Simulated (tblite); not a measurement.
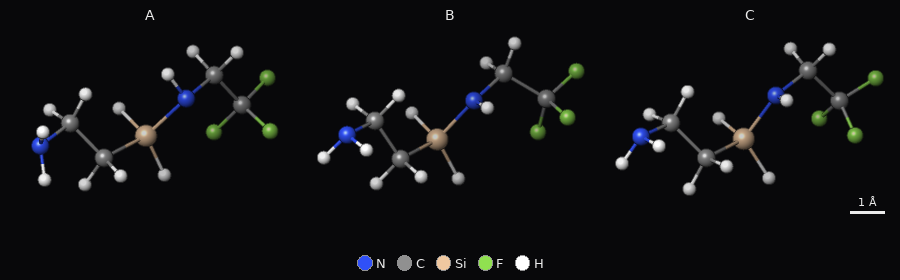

3 geometries from one relaxation of C₄H₁₁F₃N₂Si, in shuffled order. The picture is a ball-and-stick view, seen at a tilt.

These are results of GFN2-xTB geometry optimisation, gas phase in tblite, not measurements. 

Q: Put them in the order of the run, from the start to the converged end.

A: A, C, B. They are steps 0, 53, 177, at +26.2 kcal/mol, +1.18 kcal/mol relative to the last. The energy falls by 26.2 kcal/mol in 177 geometry steps. The atom that moves furthest after the best rigid fit is an H atom (1.15 Å). By element the largest moves are H 1.15 Å, F 0.74 Å, N 0.50 Å, Si 0.42 Å, C 0.37 Å. Near-neighbour distances that change, for instance: C–F 1.394 → 1.340 Å, N–Si 1.782 → 1.732 Å, C–H 1.134 → 1.096 Å, C–C 1.495 → 1.529 Å. Among the angles between lasting bonds that change: Si–N–H 106.6° → 117.9°, N–C–C 105.9° → 114.8°, Si–N–C 114.0° → 122.5°. Groups turn about C–N by about 50°. Cost: 2.8 s on 1 thread of Intel(R) Xeon(R) Platinum 8259CL CPU @ 2.50GHz, with other jobs on the host.
